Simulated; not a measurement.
**Cu3Pd: one candidate structure**

Aim: relax Cu3Pd from this start, A15 type (Pm-3n, No. 223), and see where it ends.

Program: an electronic-structure code. Level of theory: DFT PBE, scalar-relativistic, plane waves, PAW. These are calculated values, not measurements.

## (1) Starting point

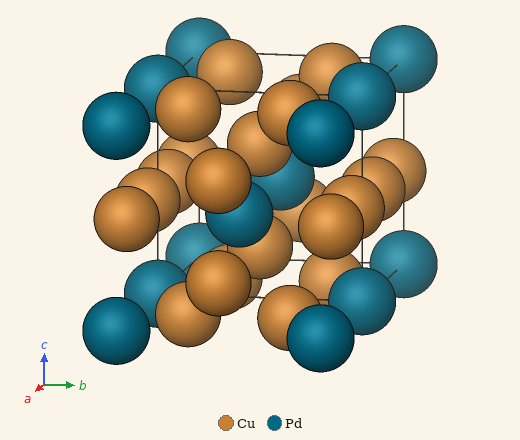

The starting structure, seen slightly off an axis (copper orange, palladium blue). 2×1×1 cells are drawn. Atoms on the faces are drawn again on the opposite ones.

Structure file:

```cif
data_structure
_symmetry_space_group_name_H-M 'P 1'
_symmetry_Int_Tables_number 1
_cell_length_a 4.6952
_cell_length_b 4.6952
_cell_length_c 4.6952
_cell_angle_alpha 90.000
_cell_angle_beta 90.000
_cell_angle_gamma 90.000
_cell_volume 103.51
loop_
_atom_site_label
_atom_site_type_symbol
_atom_site_fract_x
_atom_site_fract_y
_atom_site_fract_z
_atom_site_occupancy
Cu1 Cu 0.00000 0.50000 0.25000 1
Cu2 Cu 0.00000 0.50000 0.75000 1
Cu3 Cu 0.25000 0.00000 0.50000 1
Cu4 Cu 0.75000 0.00000 0.50000 1
Cu5 Cu 0.50000 0.75000 0.00000 1
Cu6 Cu 0.50000 0.25000 0.00000 1
Pd1 Pd 0.00000 0.00000 0.00000 1
Pd2 Pd 0.50000 0.50000 0.50000 1
```

## (2) A first look at the start

Input file input.yaml:

```yaml
crystal:
  lattice:
    - [4.6952393835, 0.0, 0.0]
    - [0.0, 4.6952393835, 0.0]
    - [0.0, 0.0, 4.6952393835]
  atoms:
    - { symbol: Cu, position: [0.0, 0.5, 0.25] }
    - { symbol: Cu, position: [0.0, 0.5, 0.75] }
    - { symbol: Cu, position: [0.25, 0.0, 0.5] }
    - { symbol: Cu, position: [0.75, 0.0, 0.5] }
    - { symbol: Cu, position: [0.5, 0.75, 0.0] }
    - { symbol: Cu, position: [0.5, 0.25, 0.0] }
    - { symbol: Pd, position: [0.0, 0.0, 0.0] }
    - { symbol: Pd, position: [0.5, 0.5, 0.5] }
basis:
  ecutwfc: 420
kpoints:
  mp_grid: { grid: [4, 4, 4] }
hamiltonian:
  xc: pbe
scf:
  occupations: { method: gaussian, width: 0.1 }
  lower_state_search: "off"
output:
  forces: true
  stress: true
  eigenvalues: true
```

Started as:

```sh
> dft run input.yaml --threads 1 --pin off --max-ram 2560MiB --backend cpu --events-out ev --progress --plain --runs-dir out
```

What it wrote, cut to the lines that bear on the results:

```text
Warning: RAYON_NUM_THREADS=1 ignored (pool sized by the plan → 1); use --threads N
[...]
Pseudopotentials: kind: paw
Pseudopotential: Cu, paw, valence charge 19, recommended cutoff 420 eV (normal), Cu.paw
Pseudopotential: Pd, paw, valence charge 18, recommended cutoff 420 eV (normal), Pd.paw
Functional definition: PBE
[...]
Crystal: 8 atoms, lattice volume = 103.508 Å³
Basis set: ecut = 420 eV, 2007 PW (Γ), exchange–correlation on 64×64×64 points (8 copies of the dense FFT grid, shifted against one another)
Bands: 90, of which v1, the nominal top of the filled ones, is band 75 counted from 1 (74 counted from 0)
Symmetry: 48 space group operations
Space group: Pm-3n (ITA 223), of the structure as read, at distance tolerance 4.7e-5 Å
[...]
Entropy (-TS):   -0.034335 eV (-4.292 meV/atom)
Fermi energy:    17.184504 eV
[...]
--- Forces (eV/Å), atoms counted from 1 ---
  atom   1  Cu     0.00000000    -0.00000000    -0.00000000
  atom   2  Cu    -0.00000000    -0.00000000     0.00000000
  atom   3  Cu    -0.00000000    -0.00000000     0.00000000
  atom   4  Cu    -0.00000000     0.00000000    -0.00000000
  atom   5  Cu     0.00000000    -0.00000000     0.00000000
  atom   6  Cu    -0.00000000    -0.00000000     0.00000000
  atom   7  Pd     0.00000000    -0.00000000     0.00000000
  atom   8  Pd    -0.00000000    -0.00000000    -0.00000000
[...]
--- Stress (GPa, compression-positive) ---
        2.878922      -0.000000       0.000000
       -0.000000       2.878922       0.000000
        0.000000       0.000000       2.878922
  P = ⅓ Tr σ = 2.8789 GPa (28.789 kbar)
--- Band table (eV; the first three rows and the last of 10) ---
[...]
```

It took 3.3 s on 1 thread of AMD EPYC 9B14 (Zen 4), shared host; peak memory 0.45 GiB.

Read-out: pressure 2.9 GPa, largest force 0.00 eV/Å, gap on this mesh none (metal). By this gap the next run takes a mesh of 8×8×8.

(Part 1 of 3 ends here.)
